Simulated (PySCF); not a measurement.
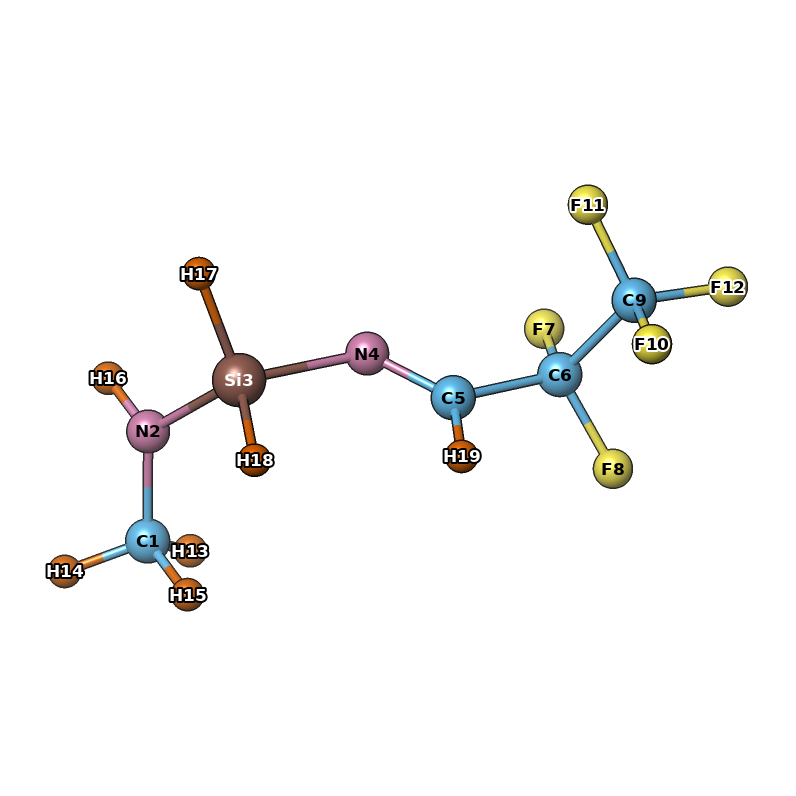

Computed geometry: PBE0-D3(BJ)/def2-SVP optimisation. No frequency run is at hand to confirm it as a minimum. Method: B3LYP/pcJ-1 indirect spin-spin coupling, non-relativistic, gas phase (PySCF 2.14.0). Isotopes: 13C, 19F, 1H, 15N, 29Si.

Give the spin–spin coupling constants of these pairs, with the number of bonds between them: Si3/H17, C9/F11, C9/F12, C6/F11, F10/F11, F10/F12, Si3/H14, N4/F8, C5/F10, F7/F11, F7/F10.

```json
{"pair": "Si3, H17", "bonds apart": "1", "J (Hz)": "−258.1"}
{"pair": "C9, F11", "bonds apart": "1", "J (Hz)": "−352.8"}
{"pair": "C9, F12", "bonds apart": "1", "J (Hz)": "−366.3"}
{"pair": "C6, F11", "bonds apart": "2", "J (Hz)": "44.9"}
{"pair": "F10, F11", "bonds apart": "2", "J (Hz)": "67.7"}
{"pair": "F10, F12", "bonds apart": "2", "J (Hz)": "60.7"}
{"pair": "Si3, H14", "bonds apart": "3", "J (Hz)": "−12.8"}
{"pair": "N4, F8", "bonds apart": "3", "J (Hz)": "−1.1"}
{"pair": "C5, F10", "bonds apart": "3", "J (Hz)": "−1.5"}
{"pair": "F7, F11", "bonds apart": "3", "J (Hz)": "−16.4"}
{"pair": "F7, F10", "bonds apart": "3", "J (Hz)": "21.0"}
```

Density functionals are unreliable for couplings to fluorine, so those rows may be far off.

The B3LYP/pcJ-1 indirect spin-spin coupling run behind this (19 atoms in its input) took 2.6 min (wall time) on 2 threads of AMD EPYC 7B13, with a peak memory of 2.6 GiB. The host was shared with other jobs, which can slow a run.
